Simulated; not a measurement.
## GeSe (model cell, started as NiAs type): following an unstable mode

Which phase does GeSe (model cell, started as NiAs type) fall into along its unstable mode, and how much energy does it gain?

Program: an electronic-structure code. Level of theory: DFT PBEsol, scalar-relativistic, plane waves, PAW; PAW set soft_1. Results are calculated unless marked as measured.

The structure was built from a prototype and need not be the compound's stable phase.

## 1. The starting structure

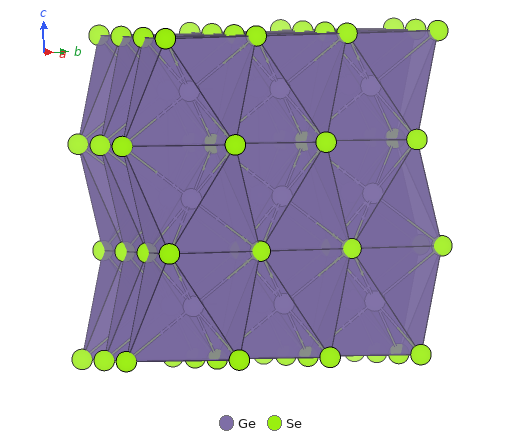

The starting structure, seen slightly off an axis (germanium purple, selenium green). 2×2×1 cells are drawn. Some periodic images of atoms are drawn too.

Structure file:

```cif
data_structure
_symmetry_space_group_name_H-M 'P 1'
_symmetry_Int_Tables_number 1
_cell_length_a 3.8334
_cell_length_b 3.8334
_cell_length_c 6.8926
_cell_angle_alpha 90.000
_cell_angle_beta 90.000
_cell_angle_gamma 120.000
_cell_volume 87.72
loop_
_atom_site_label
_atom_site_type_symbol
_atom_site_fract_x
_atom_site_fract_y
_atom_site_fract_z
_atom_site_occupancy
Ge1 Ge 0.00000 0.00000 0.00000 1
Ge2 Ge 0.00000 0.00000 0.50000 1
Se3 Se 0.33333 0.66667 0.25000 1
Se4 Se 0.66667 0.33333 0.75000 1
```

## 2. Phonons on a q mesh

The cell comes from relaxations at this level that are not shown. Stability and thermal properties need the whole zone. Linear response on a 3×3×2 q mesh gives force constants as far as a supercell of that size would.

File input.yaml:

```yaml
crystal:
  lattice:
    - [3.8334264189, -2.801e-06, 0.0]
    - [-1.9167107837, 3.3198460628, 0.0]
    - [0.0, 0.0, 6.892626447]
  atoms:
    - { symbol: Ge, position: [0.0, 0.0, 0.0] }
    - { symbol: Ge, position: [0.0, 0.0, 0.5] }
    - { symbol: Se, position: [0.3333333333, 0.6666666667, 0.25] }
    - { symbol: Se, position: [0.6666666667, 0.3333333333, 0.75] }
kpoints:
  mp_grid: { grid: [12, 12, 8] }
hamiltonian:
  xc: pbesol
  pseudopotentials: { kind: paw, paw: { folder: soft_1 }, xc_functional: pbe }
scf:
  occupations: { method: methfessel_paxton, width: 0.2 }
output:
  eigenvalues: true
phonons:
  method: dfpt
  qmesh: [3, 3, 2]
  temperatures: { t_max: 1000, t_step: 50 }
  qpath:
    path:
      - [[0.0, 0.0, 0.0], [0.5, 0.0, 0.0], [0.33333333, 0.33333333, 0.0], [0.0, 0.0, 0.0], [0.0, 0.0, 0.5], [0.5, 0.0, 0.5], [0.33333333, 0.33333333, 0.5], [0.0, 0.0, 0.5]]
      - [[0.5, 0.0, 0.5], [0.5, 0.0, 0.0]]
      - [[0.33333333, 0.33333333, 0.5], [0.33333333, 0.33333333, 0.0]]
    npoints: 10
```

Started as:

```console
dft run input.yaml --threads 4 --pin off --max-ram 10240MiB --backend cpu --events-out ev --progress --plain --runs-dir out
```

Numbers of over 12 decimals in the logs are rounded to 6 here.

The program printed:

```text
Warning: phonons: the dynamical matrix that this run interpolates holds no multipole term above the dipole-dipole one, and a site of this crystal is no centre of inversion, so its interpolated transverse optical and acoustic branches and sound speeds can stay off near Gamma, and the density of states and the thermodynamics with them. What a run solves at a wave vector of phonons.qpoints, Gamma apart, where the deck admits one, is free of this, and under fd what a larger phonons.supercell samples
Engine: dft, aarch64-unknown-linux-gnu
Pseudopotentials: kind: paw
Pseudopotential: Ge, paw, valence charge 14, recommended cutoff 420 eV (normal), soft_1/Ge.paw
Pseudopotential: Se, paw, valence charge 16, recommended cutoff 420 eV (normal), soft_1/Se.paw
Functional definition: PBEsol
  exchange = pbesol_x
  correlation = pbesol_c
Crystal: 4 atoms, lattice volume = 87.718 Å³
Basis set: ecut = 420 eV, 1703 PW (Γ), exchange–correlation on 54×54×96 points (8 copies of the dense FFT grid, shifted against one another)
Bands: 36, of which v1, the nominal top of the filled ones, is band 30 counted from 1 (29 counted from 0)
Symmetry: 24 space group operations
k-points: 95 of 1152
Non-local potential: Ge, projectors of the file, l = 0: 2, l = 1: 2, l = 2: 3, l = 3: 1
Non-local potential: Se, projectors of the file, l = 0: 2, l = 1: 2, l = 2: 3, l = 3: 1
PAW form: soft (Blöchl's): semilocal exchange-correlation on the pseudo side does not see the compensation charge
PAW frozen core: Ge, regenerated for the run's functional, and the local potential with it (the file was generated under x = pbe(κ = 0.804, μ = 0.219515), c = pbe(β = 0.066725))
PAW frozen core: Se, regenerated for the run's functional, and the local potential with it (the file was generated under x = pbe(κ = 0.804, μ = 0.219515), c = pbe(β = 0.066725))
PAW one-centre angular grid: Ge, 590 points (default); XC on 64 Gauss nodes
PAW one-centre angular grid: Se, 590 points (default); XC on 64 Gauss nodes
Initial density: superposition of atomic densities (chi_scale 0.1, normalization cell, long waves kept (reshape's long-wave potential 0.00 eV rms))
Initial wavefunctions: pseudopotential atomic-orbital guess
Functional: x = pbesol(κ = 0.804, μ = 0.123457), c = pbesol(β = 0.046)
SCF iter   1: F=—  HF=-19356.437572 eV  |F-HF|=—  |Δ(HF+E_count)|=         —  Δρ=2.97e-2  dr2=9.62e-1  ethr=3.10e-3  ⟨swp⟩=5.5  Hψ=11352  notcnv=0
preconditioner: auto → Kerker (q_TF=auto, 2.561 Å⁻¹)  [metal: Δε(μ)=0.065 eV  Ē_g=9.038 eV  σ=0.200 eV  W_gap=0.27  n_scr=22 (ndim 8)  ℏωp=17.7 eV  f_vac=0.000  D(μ)=0.91/eV (n_scr^D=2)]
SCF iter   2: F=—  HF=-19356.188519 eV  |F-HF|=—  |Δ(HF+E_count)|=   2.49e-1  S|Δr|=    0.00e0  Δρ=1.56e-2  dr2=2.34e-1  ethr=1.60e-3  ⟨swp⟩=3.0  Hψ=6469  notcnv=0  defer=95
SCF iter   3: F=—  HF=-19356.106425 eV  |F-HF|=—  |Δ(HF+E_count)|=   8.21e-2  S|Δr|=    0.00e0  Δρ=5.32e-3  dr2=2.68e-2  ethr=3.90e-4  ⟨swp⟩=3.0  Hψ=6639  notcnv=0  defer=95
SCF iter   4: F=—  HF=-19356.097761 eV  |F-HF|=—  |Δ(HF+E_count)|=   8.66e-3  S|Δr|=    0.00e0  Δρ=2.02e-3  dr2=5.02e-3  ethr=4.47e-5  ⟨swp⟩=2.0  Hψ=5292  notcnv=0  defer=95
SCF iter   5: F=—  HF=-19356.098079 eV  |F-HF|=—  |Δ(HF+E_count)|=   3.18e-4  S|Δr|=    0.00e0  Δρ=6.19e-4  dr2=5.75e-4  ethr=8.37e-6  ⟨swp⟩=2.5  Hψ=6016  notcnv=0  defer=95
SCF iter   6: F=—  HF=-19356.097953 eV  |F-HF|=—  |Δ(HF+E_count)|=   1.26e-4  S|Δr|=    0.00e0  Δρ=3.41e-4  dr2=1.41e-4  ethr=9.59e-7  ⟨swp⟩=2.0  Hψ=6178  notcnv=0  defer=95
SCF iter   7: F=—  HF=-19356.097989 eV  |F-HF|=—  |Δ(HF+E_count)|=   3.68e-5  S|Δr|=    0.00e0  Δρ=8.41e-5  dr2=9.17e-6  ethr=2.35e-7  ⟨swp⟩=2.0  Hψ=5227  notcnv=0  defer=95
SCF iter   8: F=—  HF=-19356.097991 eV  |F-HF|=—  |Δ(HF+E_count)|=   2.02e-6  S|Δr|=    0.00e0  Δρ=2.17e-5  dr2=4.71e-7  ethr=1.53e-8  ⟨swp⟩=2.6  Hψ=6128  notcnv=0  defer=95
SCF iter   9: F=—  HF=-19356.097993 eV  |F-HF|=—  |Δ(HF+E_count)|=   1.35e-6  S|Δr|=    0.00e0  Δρ=4.05e-6  dr2=2.09e-8  ethr=7.86e-10  ⟨swp⟩=2.0  Hψ=4229  notcnv=0  defer=95
SCF iter  10: F=—  HF=-19356.097993 eV  |F-HF|=—  |Δ(HF+E_count)|=   7.09e-9  S|Δr|=    0.00e0  Δρ=1.13e-6  dr2=1.73e-9  ethr=3.48e-11  ⟨swp⟩=2.0  Hψ=5264  notcnv=0  defer=95
SCF iter  11: F=—  HF=-19356.097993 eV  |F-HF|=—  |Δ(HF+E_count)|=  4.04e-10  S|Δr|=    0.00e0  Δρ=4.17e-7  dr2=2.35e-10  ethr=2.88e-12  ⟨swp⟩=2.0  Hψ=5232  notcnv=0  defer=95
SCF iter  12: F=—  HF=-19356.097993 eV  |F-HF|=—  |Δ(HF+E_count)|=  1.27e-10  S|Δr|=    0.00e0  Δρ=1.18e-7  dr2=1.86e-11  ethr=1.00e-12  ⟨swp⟩=2.0  Hψ=6078  notcnv=0  defer=95
SCF iter  13: F=-19356.097993 eV  HF=-19356.097993 eV  |F-HF|=3.64e-12  |Δ(HF+E_count)|=  1.09e-11  S|Δr|=    0.00e0  Δρ=2.89e-8  dr2=1.05e-12  ethr=1.00e-12  ⟨swp⟩=8.9  Hψ=15437  notcnv=0
SCF 1 converged in 13 iterations: F = -19356.097993 eV  dr2 = 1.05e-12
  greatest PAW one-centre occupation: 1.000 electrons in one spin orbital (limit 2), on the Se atom at site 3 (counted from 0), in its partial waves of l = 2
Initial density: read from a saved state, or passed on in memory by an earlier SCF of this step, an earlier step, the calling program or the single point that the run made first
iter 1 solved again at ethr=4.48e-8 eV; its pass at ethr=3.10e-3 eV (dr2=2.69e-5 eV) is discarded
SCF iter   1: F=—  HF=-19356.097992 eV  |F-HF|=—  |Δ(HF+E_count)|=         —  Δρ=1.71e-7  dr2=2.09e-11  ethr=4.48e-8  ⟨swp⟩=2.9  Hψ=21197  notcnv=0
eigensolver tolerance schedule: the retry pair's looser diagonalisation over-reported the residual by 1287386.01 of it (diagonalisation noise at an unbounded share of the residual, at the tolerance the schedule requests for it); recorded, not acted on — ethr = c·dr2/N_el stays at c = 1.0e-1
preconditioner: auto → LDOS  [metal: Δε(μ)=0.048 eV  Ē_g=18.595 eV  σ=0.200 eV  W_gap=0.20  n_scr=22 (ndim 8)  ℏωp=25.1 eV  f_vac=0.013  D(μ)=0.82/eV (n_scr^D=2)  β→1.0]
SCF iter   2: F=—  HF=-19356.097993 eV  |F-HF|=—  |Δ(HF+E_count)|=   3.42e-7  S|Δr|=    0.00e0  Δρ=2.42e-7  dr2=6.18e-11  ethr=1.00e-12  ⟨swp⟩=2.9  Hψ=7063  notcnv=0
SCF iter   3: F=-19356.097993 eV  HF=-19356.097993 eV  |F-HF|=3.64e-12  |Δ(HF+E_count)|=  5.46e-11  S|Δr|=    0.00e0  Δρ=1.03e-7  dr2=6.81e-12  ethr=1.00e-12  ⟨swp⟩=2.5  Hψ=10791  notcnv=0
SCF 2 converged in 3 iterations: F = -19356.097993 eV  dr2 = 6.81e-12
phonons: the bands overlap, so this run is a metal and interpolates without the dipole-dipole term. If the crystal is really an insulator or semiconductor, its LO-TO splitting is missing
NSCF: frozen V_eff on 95 k-points
NSCF: frozen V_eff on 580 k-points
DFPT response loops at q = (0, 0, 0) (fractional): preconditioner auto → Kerker (q_TF=auto, 2.561 Å⁻¹) (partly filled bands, converged f_vac=0.013); β = 1.00, the filter's whole step (`scf.mixing.beta` (0.50) is not read by the response loops under this deck's `scf.mixing.preconditioner`; to damp them name `kerker` or `kerker_dos`, under which they read `scf.mixing.beta`, and type it under 1.00, their step now; both keys bind the ground state too); Broyden in place of MSR1
NSCF: frozen V_eff on 1160 k-points
DFPT response loops at q = (0, 0, -0.5) (fractional): mixed as the last ones told, above
NSCF: frozen V_eff on 2304 k-points
DFPT response loops at q = (0, 0.333333, 0) (fractional): mixed as the last ones told, above
NSCF: frozen V_eff on 2304 k-points
DFPT response loops at q = (0, 0.333333, -0.5) (fractional): mixed as the last ones told, above
NSCF: frozen V_eff on 2304 k-points
DFPT response loops at q = (0.333333, 0.333333, 0) (fractional): mixed as the last ones told, above
NSCF: frozen V_eff on 2304 k-points
DFPT response loops at q = (0.333333, 0.333333, -0.5) (fractional): mixed as the last ones told, above
SCF converged after 13 iterations
Stability not checked: this state was not tested for a lower state beside it, because cold or Methfessel-Paxton smearing, or corrected tetrahedra, fill the levels in a way that the test cannot read (fill_not_monotonic; see scf.lower_state_search)
Free energy (F): -19356.097993 eV
Harris-Foulkes:  -19356.097993 eV  (|F-HF|=3.64e-12)
Internal energy: -19356.097249 eV  (E = F + TS)
E sigma→0 (E₀):  -19356.097807 eV
Entropy (-TS):   -0.000744 eV (-0.186 meV/atom)
Fermi energy:    9.555681 eV
--- Per-component energies (eV) ---
  E_band       = -1023.147185
  E_kinetic    = 403.473314
  E_local      = -9092.582959  (includes V_loc(G=0)·N_el)
  E_nonlocal   = -278.398696
  E_hartree    = 4595.778110
  E_xc         = -312.710090
  E_vxc        = -312.058882  (∫ρ·V_xc dr)
  E_paw        = -8102.412984  (= ΣΔE_a)
  E_vpaw       = -935.135379  (= ΣTr[D̂ρ^β])
  E_aug_tail   = -0.000753  (compensation charges beyond the density's cutoff)
  E_ewald      = -6573.095970
  E_core_change = 3.852779  (= ΣΔE_core)
  E_smearing   = -0.000744  (= −TS)
  E_closure    = 0.000000  (closes the sum)
  Σ components = -19356.097993   (vs F -19356.097993, Δ=0.00e0)
--- Band table (eV; the first three rows and the last of 95) ---
  k-point 0: bands = [... 26 lower, 7.3665, 7.7677, 7.7677, 9.5282, 10.6623, 11.7163, 11.7163, 12.1551, ... 2 higher]
  k-point 1: bands = [... 26 lower, 7.3829, 7.7544, 7.7544, 9.3424, 10.8587, 11.7034, 11.7034, 12.1078, ... 2 higher]
  k-point 2: bands = [... 26 lower, 7.4295, 7.7154, 7.7154, 8.9592, 11.2731, 11.6822, 11.6822, 11.9903, ... 2 higher]
  k-point 94: bands = [... 26 lower, 6.8287, 6.8287, 6.8703, 6.8703, 9.2115, 9.2115, 13.4614, 13.4614, ... 2 higher]
--- Phonons (Γ-DFPT): 4 representative perturbations + reference (Σ response iterations 12) ---
  ASR residual: 9.817e-6 → 0.000e0 eV/Å²; symmetrization residual: 7.116e-6 eV/Å²
  ASR residual per site (eV/Å²): 9.82e-6 9.82e-6 9.61e-6 9.61e-6
  Γ frequencies (cm⁻¹): -90.35 0.00 0.00 0.00 63.24 63.24 92.88 92.88 119.35 119.35 146.05 196.50
--- Phonons (arbitrary-q DFPT): 6 irreducible q on the 3×3×2 mesh ---
  q = [0.0000, 0.0000, 0.0000] (star 1, of the zone-centre solve; hermiticity 2.49e-6, symmetrization 5.04e-7): -90.35 -0.00 -0.00 0.00 63.24 63.24 92.88 92.88 119.35 119.35 146.05 196.50
  q = [0.0000, 0.0000, -0.5000] (star 1, 4 solved perturbations in 1176 linear systems a pass and spin channel, the states on 580 of 1152 k-point pairs; hermiticity 8.21e-7, symmetrization 5.15e-7): 56.94 56.94 56.94 56.94 99.67 99.67 107.16 107.16 107.16 107.16 185.11 185.11
  q = [0.0000, 0.3333, 0.0000] (star 6, 6 solved perturbations in 4758 linear systems a pass and spin channel, the states on 1152 of 1152 k-point pairs; hermiticity 6.77e-6, symmetrization 8.05e-6): -46.41 45.63 58.01 72.97 83.98 85.16 96.91 108.52 122.98 126.97 132.96 173.10
  q = [0.0000, 0.3333, -0.5000] (star 6, 6 solved perturbations in 4758 linear systems a pass and spin channel, the states on 1152 of 1152 k-point pairs; hermiticity 4.71e-6, symmetrization 3.54e-6): 65.47 65.47 68.17 68.17 79.86 79.86 109.35 109.35 129.89 129.89 147.10 147.10
  q = [0.3333, 0.3333, 0.0000] (star 2, 4 solved perturbations in 2239 linear systems a pass and spin channel, the states on 1152 of 1152 k-point pairs; hermiticity 5.06e-6, symmetrization 2.70e-6): 40.47 61.96 83.21 83.21 94.39 101.00 101.00 106.94 106.94 126.17 132.47 132.47
  q = [0.3333, 0.3333, -0.5000] (star 2, 4 solved perturbations in 2239 linear systems a pass and spin channel, the states on 1152 of 1152 k-point pairs; hermiticity 5.95e-6, symmetrization 3.62e-6): -6.54 -6.54 69.70 69.70 75.99 75.99 112.50 112.50 131.90 131.90 132.97 132.97
  sum rule: each row above includes the acoustic sum rule's correction from the zone centre's row sums; it moved no ω² by more than (0.19 cm⁻¹)²
  mesh force constants: q→R imaginary residual 0.00e0; ASR residual 9.817e-6 → 0.000e0 eV/Å²; symmetrization residual 2.220e-15 eV/Å²
  interpolated dispersion: 93 rows × 12 modes
  density of states and harmonic sums: on the 21×21×10 q-mesh, interpolated from the force constants of a 3×3×2 supercell (no non-analytic term)
  largest difference from the sums on the solved wave vectors: F 1.56e-1 eV, S 2.02e-4 and C_V 4.67e-5 eV/K
  zero-point energy: 0.070762 eV/cell   skipped modes (ω ≤ 0): 84, of them read as no rigid motion or as one in doubt: 81 (2.438e-1 modes/cell left out, lowest -90.35 cm⁻¹)   left out of the sums: 2.04e-2 of the cell's modes: C_V's classical limit lies that fraction below 3 k_B per atom; for a crystal, a wire or a layer, F and S can be off by more, and a phonons.interpolated_qmesh denser along its periods is the remedy for the sampling
```

The job ended after 30 min (4 threads of Arm Neoverse V1, shared host; peak memory 6.8 GiB).

This step gave:

| Quantity | Value |
| --- | --- |
| volume per atom | 21.93 Å³ |
| gap on the k-mesh | 0 eV |
| sum-rule residual before enforcement | 9.82e-6 eV/Å² |
| lowest frequency on the path | -90.35 cm⁻¹ |
| point group | 6/mmm |
| highest frequency on the path or at a solved wavevector | 208 cm⁻¹ |
| highest optical mode at the zone centre (no LO-TO term) | 196.5 cm⁻¹ |
| lowest optical zone-centre mode | -90.35 cm⁻¹ |
| lowest mode on the q mesh (acoustic modes at Γ apart) | -90.35 cm⁻¹ |

Frequencies (cm⁻¹) solved at each irreducible wavevector; negative means imaginary. Frequencies by wavevector, by row:

| q in reciprocal lattice units | star | mode 1 | mode 2 | mode 3 | mode 4 | mode 10 | mode 11 | mode 12 |
| --- | --- | --- | --- | --- | --- | --- | --- | --- |
| 0 0 0 | 1 | -90.3 | 0 | 0 | 0 | 119.3 | 146.1 | 196.5 |
| 0 0 -0.5 | 1 | 56.9 | 56.9 | 56.9 | 56.9 | 107.2 | 185.1 | 185.1 |
| 0 0.3333 0 | 6 | -46.4 | 45.6 | 58 | 73 | 127 | 133 | 173.1 |
| 0 0.3333 -0.5 | 6 | 65.5 | 65.5 | 68.2 | 68.2 | 129.9 | 147.1 | 147.1 |
| 0.3333 0.3333 0 | 2 | 40.5 | 62 | 83.2 | 83.2 | 126.2 | 132.5 | 132.5 |
| 0.3333 0.3333 -0.5 | 2 | -6.5 | -6.5 | 69.7 | 69.7 | 131.9 | 133 | 133 |

Interpolated from a 3×3×2 q mesh. The phonon branches at the labelled points (cm⁻¹):

| point | branch 1 | branch 2 | branch 3 | branch 4 | branch 9 | branch 10 | branch 11 | branch 12 |
| --- | --- | --- | --- | --- | --- | --- | --- | --- |
| Γ | -90 | 0 | 0 | 0 | 119 | 119 | 146 | 196 |
| M | -64 | 44 | 46 | 62 | 125 | 144 | 149 | 174 |
| K | 40 | 62 | 83 | 83 | 107 | 126 | 132 | 132 |
| Γ | -90 | 0 | 0 | 0 | 119 | 119 | 146 | 196 |
| A | 57 | 57 | 57 | 57 | 107 | 107 | 185 | 185 |
| L | 58 | 58 | 65 | 65 | 122 | 122 | 144 | 144 |
| H | -6 | -6 | 70 | 70 | 132 | 132 | 133 | 133 |
| A | 57 | 57 | 57 | 57 | 107 | 107 | 185 | 185 |
| jump to L | 58 | 58 | 65 | 65 | 122 | 122 | 144 | 144 |
| M | -64 | 44 | 46 | 62 | 125 | 144 | 149 | 174 |
| jump to H | -6 | -6 | 70 | 70 | 132 | 132 | 133 | 133 |
| K | 40 | 62 | 83 | 83 | 107 | 126 | 132 | 132 |

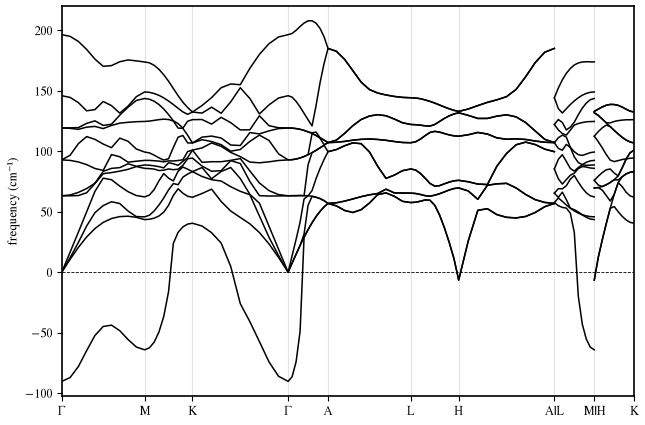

Phonon branches along the path.

Symmetry leaves 6 wavevectors to solve. The lowest mode among them, the acoustic zeros apart, lies at Γ and is imaginary, 90.3i cm⁻¹, so the energy falls along it.

## 3. The mode frozen in, largest atomic shift 0 Å

The mode followed lies at Γ with frequency 90.3i cm⁻¹, the softest among the wavevectors solved. At small amplitude the distorted cell has space group no. 186 by a symmetry search on the positions. The undistorted cell that holds it gives the zero of energy on the same k mesh.

input.yaml, the sections that differ from step 2:

```yaml
output:
  forces: true
  stress: true
  eigenvalues: true
# crystal, kpoints, hamiltonian, scf: as in step 2
# phonons: removed
```

The program printed:

```text
[...]
Crystal: 4 atoms, lattice volume = 87.718 Å³
Basis set: ecut = 420 eV, 1703 PW (Γ), exchange–correlation on 54×54×96 points (8 copies of the dense FFT grid, shifted against one another)
Bands: 36, of which v1, the nominal top of the filled ones, is band 30 counted from 1 (29 counted from 0)
Symmetry: 24 space group operations
[...]
k-points: 95 of 1152
[...]
k-point 0: bands = [... 26 lower, 7.3665, 7.7677, 7.7677, 9.5282, 10.6623, 11.7163, 11.7163, 12.1551, ... 2 higher]
  k-point 1: bands = [... 26 lower, 7.3829, 7.7544, 7.7544, 9.3424, 10.8587, 11.7034, 11.7034, 12.1078, ... 2 higher]
  k-point 2: bands = [... 26 lower, 7.4295, 7.7154, 7.7154, 8.9592, 11.2731, 11.6822, 11.6822, 11.9903, ... 2 higher]
  k-point 94: bands = [... 26 lower, 6.8287, 6.8287, 6.8703, 6.8703, 9.2115, 9.2115, 13.4614, 13.4614, ... 2 higher]
[key lines of the parts left out:]
SCF converged after 9 iterations
Free energy (F): -19356.097993 eV
Fermi energy:    9.555679 eV
P = ⅓ Tr σ = 0.0021 GPa (0.021 kbar)
```

Elapsed: 4.8 s, on 4 threads; peak memory 0.5 GiB.

This step gave:

```
pressure                         : 0.002108 GPa
energy from the undistorted cell : 0 meV/atom
```

The run ends at a pressure of 0.00 GPa.

## 4. The mode frozen in, largest atomic shift 0.14 Å

The atoms are moved along the unstable eigenvector, the largest shift by 0.14 Å, with the cell fixed.

input.yaml, the sections that differ from step 3:

```yaml
crystal:
  lattice:
    - [3.8334264189, -2.801e-06, 0.0]
    - [-1.9167107837, 3.3198460628, 0.0]
    - [0.0, 0.0, 6.892626447]
  atoms:
    - { symbol: Ge, position: [0.0, 0.0, 0.0203115606] }
    - { symbol: Ge, position: [0.0, 0.0, 0.5203115606] }
    - { symbol: Se, position: [0.3333333333, 0.6666666667, 0.2313193622] }
    - { symbol: Se, position: [0.6666666667, 0.3333333333, 0.7313193622] }
# kpoints, hamiltonian, scf, output: as in step 3
```

The program printed:

```text
[...]
Crystal: 4 atoms, lattice volume = 87.718 Å³
Basis set: ecut = 420 eV, 1703 PW (Γ), exchange–correlation on 54×54×96 points (8 copies of the dense FFT grid, shifted against one another)
Bands: 36, of which v1, the nominal top of the filled ones, is band 30 counted from 1 (29 counted from 0)
Symmetry: 12 space group operations
[...]
k-points: 95 of 1152 (time reversal used)
[...]
k-point 0: bands = [... 26 lower, 7.2104, 7.5581, 7.5581, 9.2738, 10.8783, 11.7880, 11.7880, 12.1307, ... 2 higher]
  k-point 1: bands = [... 26 lower, 7.2249, 7.5468, 7.5468, 9.1497, 11.0084, 11.7730, 11.7730, 12.0896, ... 2 higher]
  k-point 2: bands = [... 26 lower, 7.2658, 7.5134, 7.5134, 8.8537, 11.3205, 11.7451, 11.7451, 11.9873, ... 2 higher]
  k-point 94: bands = [... 26 lower, 6.6690, 6.6690, 6.9742, 6.9742, 9.5830, 9.5830, 13.4949, 13.4949, ... 2 higher]
[key lines of the parts left out:]
SCF converged after 9 iterations
Free energy (F): -19356.135826 eV
Fermi energy:    9.703825 eV
P = ⅓ Tr σ = 2.0042 GPa (20.042 kbar)
```

Run time: 7.7 s. Hardware: 4 threads; peak memory 0.48 GiB; 30 s of CPU time.

This step gave:

| Item | Value |
| --- | --- |
| pressure | 2.004 GPa |
| energy from the undistorted cell | -9.59 meV/atom |

The energy, extrapolated to zero smearing, is -9.59 meV/atom against the undistorted cell.

The run ends at a pressure of 2.00 GPa, with forces up to 0.0072 eV/Å.

[end of part 1 of 3]

[Logs are printed without paths, hosts, clocks, repeated set-up lines and the standing remarks that a program may print on its own settings, such as how far it seeks lower states.]

[Hosts, paths, dates, database ids (printed as entryN), source tags and the programs' standing remarks are cut or masked in the printed files.]
